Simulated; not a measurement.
**Geometry relaxation of Zr4S8Cl (part 1 of 4)**

The run: geometry relaxation of Zr4S8Cl (slab, 13 atoms in the cell). Method and program: DFT PBE+D3(BJ), scalar-relativistic, plane waves, PAW, PAW set soft_1, spin-polarised.

The input holds or restrains some coordinates. Forces given for the steps count only the free coordinates. Figures and captions count atoms from 1; the log counts them from 0 in places.

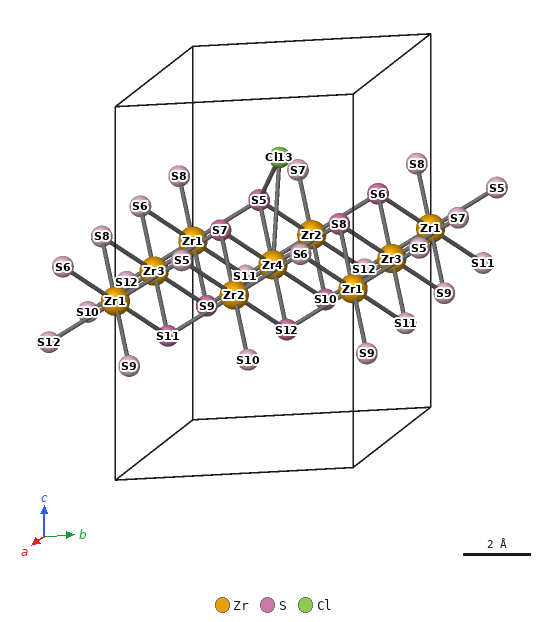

Fig. 1: The starting structure (ball-and-stick view of the cell of the calculation, with the vacuum cut short, seen slightly off an axis; neighbours outside the cell are drawn fainter; atoms are numbered from 1 in the order of the input). An atom can appear more than once, as a periodic image.

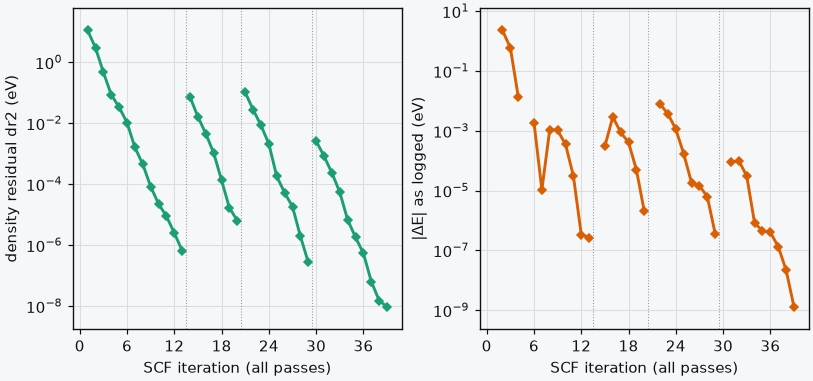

Fig. 2: Convergence of the self-consistent field: density residual dr2 and size of the energy change against the SCF iteration. The dotted lines part the SCF passes of the relaxation: geometry steps, rejected trials and re-solves on a re-selected basis. The passes take 13, 7, 9 and 10 iterations.

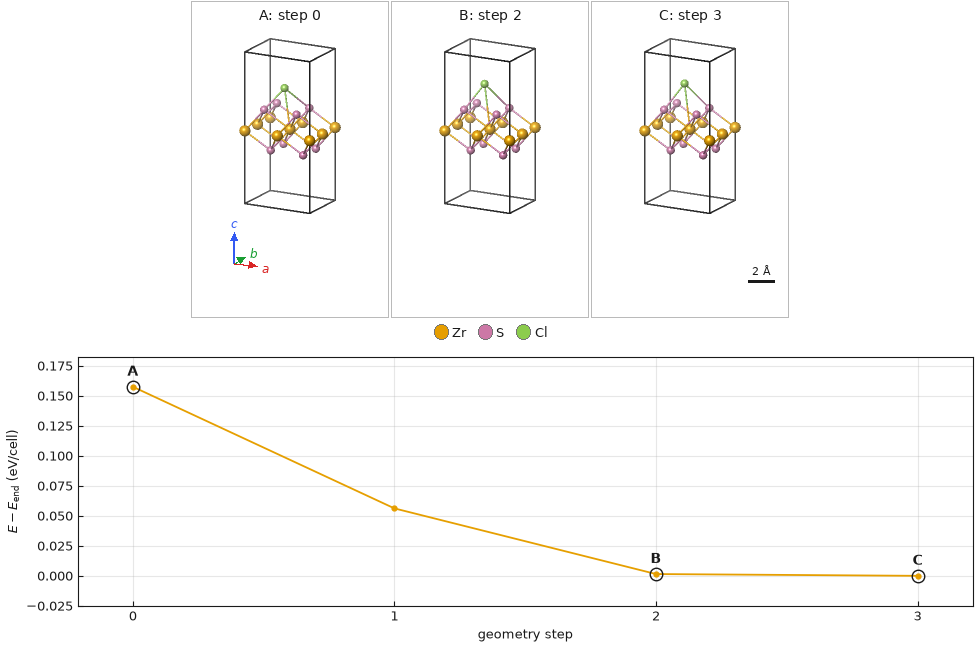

Fig. 3: Frames of the restrained relaxation (ball-and-stick view of the cell of the calculation, with the vacuum cut short, seen slightly off an axis) above the curves, on which the letters mark them (the first geometry is step 0 here and step 1 in the log).

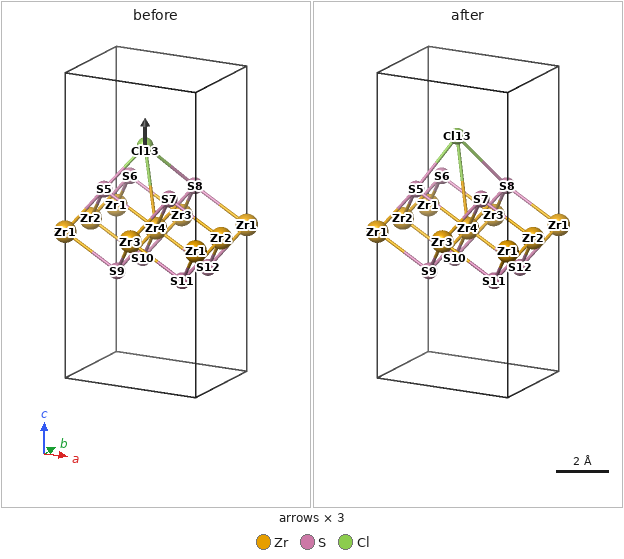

Fig. 4: Before (left) and after (right) the restrained relaxation, at one scale (ball-and-stick view of the cell of the calculation, with the vacuum cut short, seen slightly off an axis). The black arrows give the displacements, magnified 3 times. After 3 geometry steps the energy has fallen by 0.158 eV per cell of the calculation. Largest force component: 0.95 eV/Å at the start, 0.017 eV/Å at the end. The largest move is that of Cl13, 0.37 Å. Zr and S stay in place. The cell stays as it was. Distances before and after: Zr4–Cl13 3.251 → 3.612 Å, S5–Cl13 2.366 → 2.647 Å, S8–Cl13 2.796 → 3.038 Å. Among the angles that change: S5–Cl13–S8 89.6° → 79.5°, Zr4–Cl13–S5 51.4° → 45.1°, Zr4–S5–Cl13 82.4° → 87.8°. (Atoms are counted from 1 in the order of the input.)

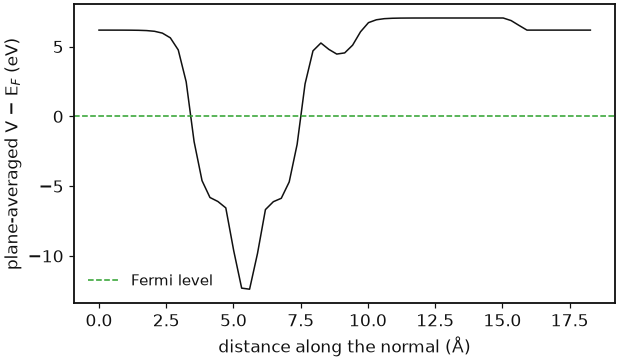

Fig. 5: Plane average of the electrostatic potential energy of an electron across the cell, from the Fermi level. The vacuum level lies 7.05 eV above the Fermi level on the upper side and 6.18 eV on the lower.

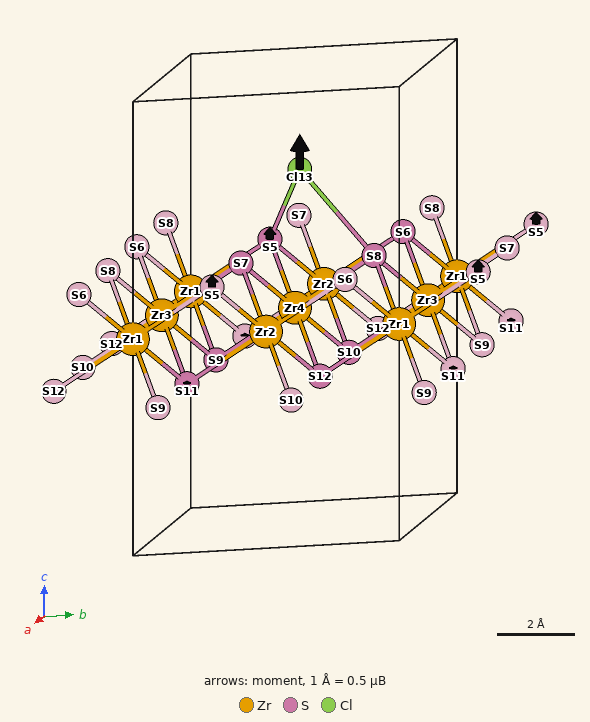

Fig. 6: Magnetic moments of the sites as black arrows (ball-and-stick view of the cell of the calculation, with the vacuum cut short, seen slightly off an axis; neighbours outside the cell are drawn fainter; atoms are numbered from 1 in the order of the input); small moments hardly show. The run is collinear, so the axis drawn is arbitrary. Site moments: Cl13 (0.47 μB); S5 (0.17 μB). They are counted near the atoms and needn't add up to the moment of the cell.

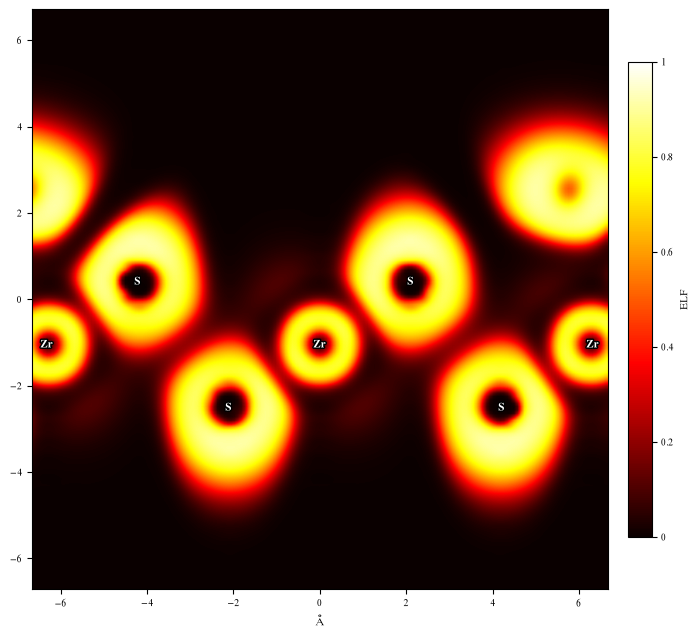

Fig. 7: Electron localisation function on the (110) plane of the calculation cell, a cut from vacuum to vacuum. Atoms in the plane: Zr and S. Zr–S (2.56 Å): the ELF is about 0.40 at the midpoint. The strong features right at Zr lie inside the PAW spheres (semicore, d or f shells) and say nothing about bonding. In a PAW calculation such maps are meaningful between the atoms, not at the nuclei.

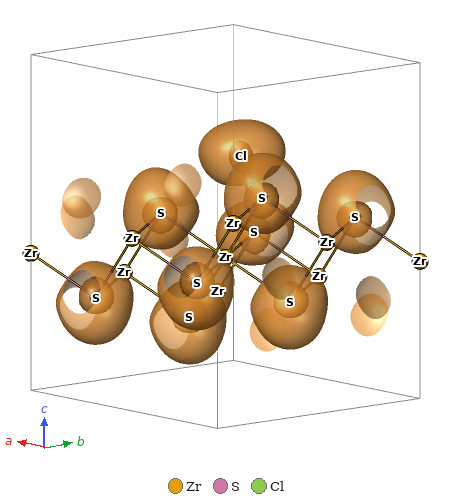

Fig. 8: Isosurface of the ELF at 0.7 (orange), seen at an oblique angle. Only the valence region is drawn (cores and ρ < 0.01 e/Å³ removed). Sticks mark near contacts. Profiles from the grid: Zr–S (2.56 Å): the ELF is about 0.40 at the midpoint.

These pictures come from the run below.

Input
```yaml
crystal:
  lattice:
    - [7.2984883, 0.0, 0.0]
    - [-3.64924415, 6.320676277, 0.0]
    - [0.0, 0.0, 18.4173087094]
  atoms:
    - { symbol: Zr, position: [0.0, 0.0, 0.2963871889] }
    - { symbol: Zr, position: [0.0, 0.5, 0.2963871889] }
    - { symbol: Zr, position: [0.5, 0.0, 0.2963871889] }
    - { symbol: Zr, position: [0.5, 0.5, 0.2963871889] }
    - { symbol: S, position: [0.1666666667, 0.3333333333, 0.3755873792] }
    - { symbol: S, position: [0.1666666667, 0.8333333333, 0.3755873792] }
    - { symbol: S, position: [0.6666666667, 0.3333333333, 0.3755873792] }
    - { symbol: S, position: [0.6666666667, 0.8333333333, 0.3755873792] }
    - { symbol: S, position: [0.3333333333, 0.1666666667, 0.2171869986] }
    - { symbol: S, position: [0.3333333333, 0.6666666667, 0.2171869986] }
    - { symbol: S, position: [0.8333333333, 0.1666666667, 0.2171869986] }
    - { symbol: S, position: [0.8333333333, 0.6666666667, 0.2171869986] }
    - { symbol: Cl, position: [0.4166666667, 0.5, 0.4697745989], spin: 1.0 }
basis:
  ecutwfc: 420
kpoints:
  mp_grid: { grid: [6, 6, 1] }
hamiltonian:
  xc: pbe
  pseudopotentials: { kind: paw, paw: { folder: soft_1 } }
  dispersion: d3bj
scf:
  occupations: { method: gaussian, width: 0.05 }
output:
  forces: true
  eigenvalues: true
  populations: true
  write_density: true
  write_potential: true
  elf: true
  volumetric_format: npy
magnetization:
  spin_polarized: true
relax:
  adjacent_minimum: "off"
  f_tol: 0.025
  max_steps: 16
  constraints:
    - { sites: [0, 1, 2, 3, 4, 5, 6, 7, 8, 9, 10, 11] }
    - { sites: [12], fix: xy }
efield:
  axis: 3
  dipole_correction: true
  ramp_width: 0.04
```

Run as:
```bash
dft run input.yaml --threads 4 --pin off --max-ram 12288MiB --backend cpu --events-out ev --progress --plain --runs-dir out
```

What the program printed
```
Engine: dft, aarch64-unknown-linux-gnu
Pseudopotentials: kind: paw
Pseudopotential: Zr, paw, valence charge 12, recommended cutoff 420 eV (normal), [file]
Pseudopotential: S, paw, valence charge 6, recommended cutoff 420 eV (normal), [file]
Pseudopotential: Cl, paw, valence charge 7, recommended cutoff 420 eV (normal), [file]
Functional definition: PBE
  parameter kappa = 0.804
  parameter beta = 0.06672455060314922
  exchange = pbe_x(kappa = kappa, mu = beta*pi^2/3)
  correlation = pbe_c(beta = beta)
Crystal: 13 atoms, lattice volume = 849.616 Å³
Basis set: ecut = 420 eV, 16657 PW (Γ), exchange–correlation on 100×100×250 points (8 copies of the dense FFT grid, shifted against one another)
Bands: 65, of which v1, the nominal top of the filled ones, is band 52 counted from 1 (51 counted from 0)
Symmetry: 1 space group operations
k-points: 20 of 36 (time reversal used)
Non-local potential: Zr, projectors of the file, l = 0: 3, l = 1: 2, l = 2: 2, l = 3: 1
Non-local potential: S, projectors of the file, l = 0: 2, l = 1: 2, l = 2: 1
Non-local potential: Cl, projectors of the file, l = 0: 2, l = 1: 2, l = 2: 1
PAW form: soft (Blöchl's): semilocal exchange-correlation on the pseudo side does not see the compensation charge
PAW one-centre angular grid: Zr, 590 points (default); XC on 64 Gauss nodes
PAW one-centre angular grid: S, 110 points (default); XC on 64 Gauss nodes
PAW one-centre angular grid: Cl, 110 points (default); XC on 64 Gauss nodes
Initial density: superposition of atomic densities (neutral atoms: chi_scale 0, normalization atom)
Starting moments: Σ|m| = 1 μB on 1 of 13 sites
Initial wavefunctions: pseudopotential atomic-orbital guess
Functional: x = pbe(κ = 0.804, μ = 0.2195149727645171), c = pbe(β = 0.06672455060314922)
```

Time and hardware: the PBE+D3(BJ) relaxation behind this (13 atoms in its input) took 4.2 min on 4 threads of Arm Neoverse V2, with a peak memory of 2.5 GiB. The host was shared, so the time is rough. The program was a development build.
